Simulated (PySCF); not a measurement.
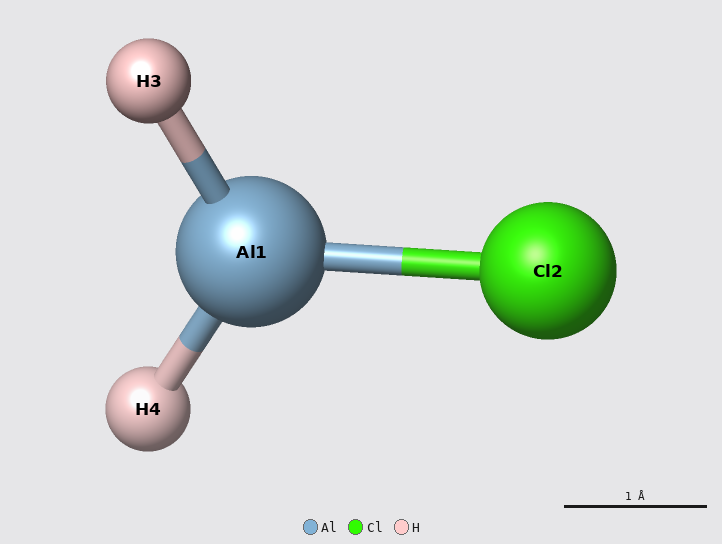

The view is orthographic, and the bar gives the scale. Computed geometry: PBE0-D3(BJ)/def2-SVP optimisation. No frequency run is at hand to confirm it as a minimum.

Reconstruct the coordinates (Å) as seen: x to the right, y up, z towards the viewer, origin at the mean of the atomic positions.

```xyz
4
AlClH2
Al  -0.16   0.01  -0.02
Cl   1.93  -0.13   0.18
H   -0.88   1.22   0.70
H   -0.89  -1.10  -0.87
```

The PBE0-D3(BJ)/def2-SVP geometry optimisation behind this (4 atoms in its input) took 3.6 s on one thread (processor not recorded).
